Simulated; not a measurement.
SiN2H4F: frequency calculation

SiN2H4F, multiplicity 2, computed with HF/3-21G, UHF.

The geometry was optimised with HF/3-21G.

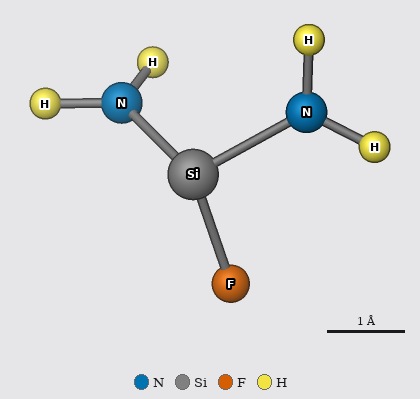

Figure 1. The structure as given in the input (ball-and-stick view, seen at a tilt).

**Input file**
```yaml
basis:
  gaussian:
    orbitals: 3-21G.json
crystal:
  periodic: [false, false, false]
  atoms:
    - {symbol: N, position_ang: [-0.726441, 1.137449, -0.415377]}
    - {symbol: Si, position_ang: [0.555499, -0.011623, -0.587541]}
    - {symbol: "N", position_ang: [0.766180, -0.884095, 0.884077]}
    - {symbol: F, position_ang: [0.055101, -0.958154, -1.827174]}
    - {symbol: H, position_ang: [-1.451332, 1.256828, -1.094697]}
    - {symbol: H, position_ang: [-0.758062, 1.802854, 0.329960]}
    - {symbol: H, position_ang: [1.648923, -1.243938, 1.182415]}
    - {symbol: H, position_ang: [0.002233, -1.156522, 1.472736]}
magnetization:
  spin_polarized: true
  initial_magnetization: 1
hamiltonian:
  xc: hf
phonons:
  temperatures: {t_min: 298.15, t_max: 298.15, t_step: 1}
```

Run on 1 thread of Arm Neoverse V1, 112 GiB of memory available, shared host.

Run as:
```bash
dft run in.yaml --threads 1 --pin off --max-ram 3480MiB --events-out events.jsonl --progress --plain --runs-dir runs
```

**What the program printed**
```
Functional definition: HF
  name "HF"
  exchange = exact_x
  correlation = 0
620 factors; integrals over basis functions are off by at most 2.9e-4 eV
mean field evaluation 1: about -13521.4176 eV, gradient 2.7e1 eV
mean field evaluation 2: about -13521.4204 eV, gradient 2.7e1 eV
mean field evaluation 4: about -13524.3008 eV, gradient 1.7e0 eV
mean field evaluation 8: about -13524.3444 eV, gradient 3.9e-4 eV
mean field -13524.34456410 eV, -497.0104956007 hartree, gradient 3.0e-5 eV, S^2 0.753912; 0 other end points of the search recorded, 0 dependent functions left out
the calculation of the forces begins
reference -13524.34456410 eV, -497.0104956007 hartree; 21, 20 occupied and 27, 28 virtual orbitals, 620 factors
these checks for a lower state are left out or cut short: stability, starts, cluster_reference, orbital_swaps, neighbouring_geometries, increment
620 factors; integrals over basis functions are off by at most 2.9e-4 eV
mean field evaluation 16: about -13524.3444 eV, gradient 4.2e-5 eV
mean field -13524.34440919 eV, -497.0104899078 hartree, gradient 2.9e-6 eV, S^2 0.753899; 0 other end points of the search recorded, 0 dependent functions left out
[... from here on the field's lines of each further geometry are left out, up to the last ...]
the calculation of the forces begins
reference -13524.34450344 eV, -497.0104933716 hartree; 21, 20 occupied and 27, 28 virtual orbitals, 620 factors
these checks for a lower state are left out or cut short: stability, starts, cluster_reference, orbital_swaps, neighbouring_geometries, increment
620 factors; integrals over basis functions are off by at most 2.9e-4 eV
mean field -13524.34450285 eV, -497.0104933500 hartree, gradient 2.9e-6 eV, S^2 0.753908; 0 other end points of the search recorded, 0 dependent functions left out
the calculation of the forces begins
reference -13524.34450285 eV, -497.0104933500 hartree; 21, 20 occupied and 27, 28 virtual orbitals, 620 factors
Total energy: -13524.34456410 eV, -497.0104956007 hartree
Atom 0 at    -0.726441     1.137449    -0.415377 Å, force     0.000837    -0.001058     0.000133 eV/Å
Atom 1 at     0.555499    -0.011623    -0.587541 Å, force    -0.001009     0.000518     0.000200 eV/Å
Atom 2 at     0.766180    -0.884095     0.884077 Å, force     0.000898    -0.000558    -0.000431 eV/Å
Atom 3 at     0.055101    -0.958154    -1.827174 Å, force     0.000168     0.000108     0.000190 eV/Å
Atom 4 at    -1.451332     1.256828    -1.094697 Å, force    -0.000620     0.000106    -0.000863 eV/Å
Atom 5 at    -0.758062     1.802854     0.329960 Å, force     0.000280     0.000509     0.000552 eV/Å
Atom 6 at     1.648923    -1.243938     1.182415 Å, force    -0.000149     0.000178     0.000121 eV/Å
Atom 7 at     0.002233    -1.156522     1.472736 Å, force    -0.000405     0.000196     0.000099 eV/Å
Dipole moment:     0.047252     0.289058     0.470888 e Å
Vibrations: 105.22 209.36 287.99 361.19 388.10 592.39 634.01 826.74 888.22 934.85 988.48 1029.86 1759.63 1770.00 3727.87 3742.10 3842.52 3848.80 cm⁻¹, zero-point energy 1.607911 eV
```

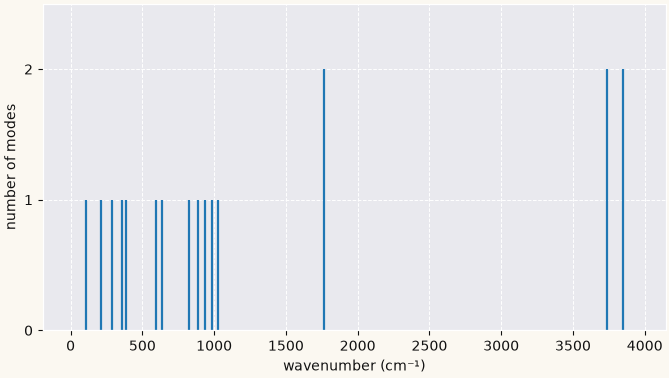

Figure 2. Harmonic vibrational wavenumbers from the force constants; neighbouring modes closer than 17 cm⁻¹ are counted in one stick. 18 modes from 105 to 3849 cm⁻¹, none imaginary.

**Summary**

| quantity | value |
| --- | --- |
| outcome | converged |
| total energy | −497.010496 hartree |
| basis functions | 48 |
| largest force | 0.001 eV/Å |
| ⟨S²⟩ | 0.754 |
| zero-point energy | 0.059090 hartree |
| dipole moment | 2.66 D |
| wavenumbers, lowest and highest | 105 and 3849 cm⁻¹ |
| wall time | 26 s |
| peak memory | 0.11 GiB |
